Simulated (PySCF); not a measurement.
# C8H10Si (SMILES C=C(C)C#CC1=CC[SiH2]1): what the fields show

Input

```
{"job": {"kind": "nmr", "xc": "PBE0", "basis": "pcSseg-1"}, "charge": 0, "multiplicity": 1}
C     -3.191094    -0.196749    -1.348592
C     -2.529682    -0.296099    -0.195952
C     -3.209015    -0.513796     1.125545
C     -1.120762    -0.204652    -0.148864
C      0.085541    -0.150539    -0.055490
C      1.471826    -0.030919    -0.010791
C      2.372437    -0.670359     0.761294
C      3.711973    -0.118742     0.360259
Si     2.794651     1.005463    -0.909149
H     -4.264623    -0.272940    -1.387283
H     -2.679102    -0.043696    -2.283284
H     -2.998576     0.318607     1.796796
H     -4.285028    -0.600924     0.995621
H     -2.830400    -1.420854     1.595479
H      2.201659    -1.428544     1.511211
H      4.384973    -0.878471    -0.038331
H      4.235439     0.372891     1.180771
H      2.814310     2.440822    -0.634715
H      3.025669     0.713916    -2.321986
```

Launched as:

```sh
OMP_NUM_THREADS=1 python probes_run.py task.json out
```

Geometry: GFN2-xTB.

The calculation used PBE0/pcSseg-1, SCF density, gas phase, non-relativistic (PySCF 2.14.0).

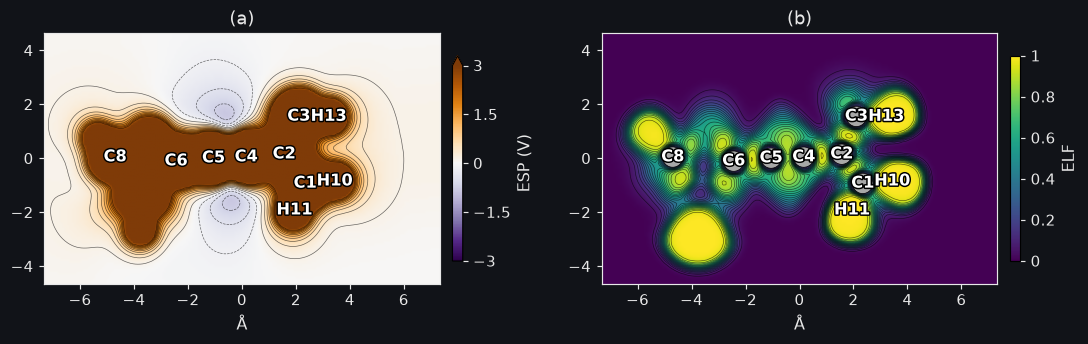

Figure 1. (a) electrostatic potential; (b) ELF on the plane of atoms C2, C1 and H11. Grey discs cover the atomic cores in the ELF map.

Read the bonding off the picture.

Answer. The plane passes through C and H nuclei.
C–C (1.21 Å): the ELF peaks at about 0.85 between the atoms (a short, multiple covalent bond).
C–H (1.08 Å): the ELF climbs to about 1 towards the hydrogen, as it does in any bond to H: a covalent bond by its length.
C–C (1.33 Å): the ELF peaks at about 0.95 between the atoms (a multiple bond).
C–C (1.39 Å): the ELF peaks at about 0.95 between the atoms: a covalent bond.
In this plane, outside the dense part of the molecule, the potential is most negative (−0.8 V) near C5.

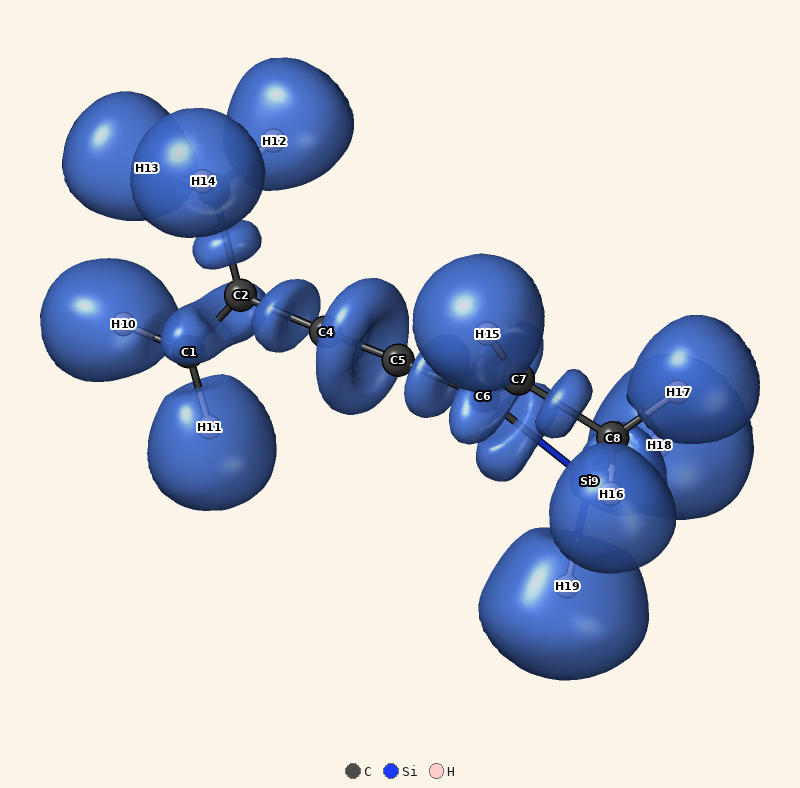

Figure 2. Isosurface of the electron localisation function at 0.8 (blue), seen at an oblique angle. Core shells and regions of very low density are left out.

Identify the bonds, lone pairs and shells in this picture.

Answer. The surface consists of seven regions between bonded C–C atoms (shared pairs), two regions between bonded C–Si atoms (shared pairs) and ten regions around hydrogen nuclei.


 C–Si (1.91 Å): the ELF peaks at about 0.95 between the atoms (localised, covalent bonding).

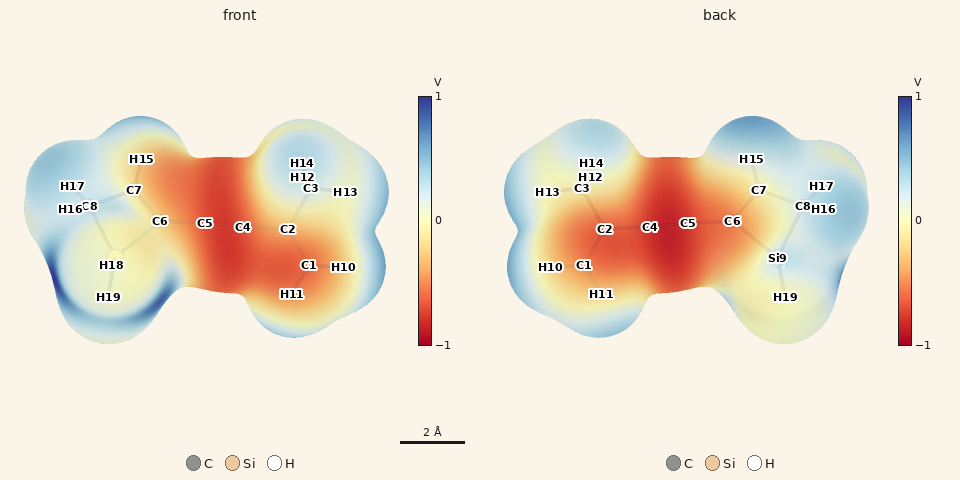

Figure 3. The electrostatic potential painted on the density surface at 0.001 e/bohr³, seen from the front and from behind; the colour scale runs from red (negative) to blue (positive).

Where is the surface potential most negative and most positive?

Answer. The most negative region (about −0.9 V, or −21 kcal/mol for a unit charge) lies over C4 and C5, the most positive (about +0.9 V, or +21 kcal/mol for a unit charge) over Si9.

Time and hardware: the PBE0/pcSseg-1 NMR shielding run behind this (19 atoms in its input) took 47 s on one thread of Arm Neoverse V2, with a peak memory of 0.93 GiB. The host was shared, so the time is rough.
